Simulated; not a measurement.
## Ni: single-point calculation

- system: Ni (1 atom in the cell)
- method: DFT, LDA, plane waves, PAW

Figures and captions count atoms from 1; the log counts them from 0 in places.

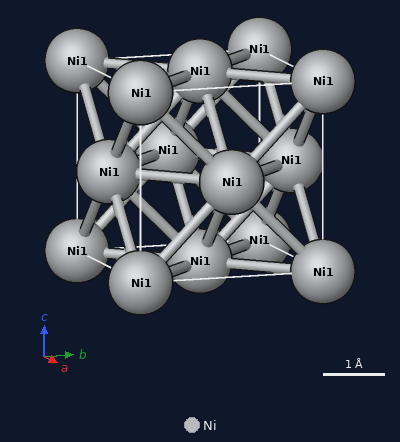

The input geometry (ball-and-stick view of the cell 4 times as large as that of the calculation, set on its symmetry axes, seen slightly off an axis; atoms are numbered from 1 in the order of the input). An atom can appear more than once, as a periodic image. Near neighbours in the periodic cell (some may lie outside the picture): Ni has 12 Ni at 2.25 Å.

What the run reported:

- outcome: refused by the program
- space group (tolerance 0.01 Å): Fm-3m (225)
- hardware: 1 thread of Arm Neoverse V1, 112 GiB of memory available, shared host

What went wrong:

A setting was made wrong on purpose: a cutoff in the wrong unit (`basis.ecutwfc`). The program refused the input: “inconsistent input (basis.ecutwfc, kpoints): the smallest per-k basis holds n_pw = 0 plane waves (k-point 1, counted from 0 among those solved) but the deck needs at least 10 band(s) per channel, and no run solves more bands than the smallest per-k basis has plane waves …”

The input:
```yaml
crystal:
  lattice:
    - [0.0, 1.5888835819, 1.5888835819]
    - [1.5888835819, 0.0, 1.5888835819]
    - [1.5888835819, 1.5888835819, 0.0]
  atoms:
    - { symbol: Ni, position: [0.0, 0.0, 0.0], spin: 1.0 }
magnetization:
  spin_polarized: true
kpoints:
  mp_grid: { grid: [21, 21, 21] }
scf:
  occupations: { method: fermi_dirac, width: 0.05 }
  max_iter: 75
hamiltonian:
  xc: lda
  pseudopotentials: { kind: paw }
output:
  forces: true
  stress: true
  eigenvalues: true
  populations: true
basis:
  ecutwfc: "30 meV"
```

Launch command:
```bash
dft run input.yaml --threads 1 --pin off --max-ram 3072MiB --backend cpu --events-out ev --progress --plain --runs-dir out
```

The program's output:
```
Error: inconsistent input (basis.ecutwfc, kpoints): the smallest per-k basis holds n_pw = 0 plane waves (k-point 1, counted from 0 among those solved) but the deck needs at least 10 band(s) per channel, and no run solves more bands than the smallest per-k basis has plane waves; raise basis.ecutwfc until the smallest per-k basis, which caps the automatic band count, holds at least 10 plane waves
```

The run behind this lasted 0.11 s of wall time on one thread of Arm Neoverse V1. The machine was shared with other jobs. The program was a development build.
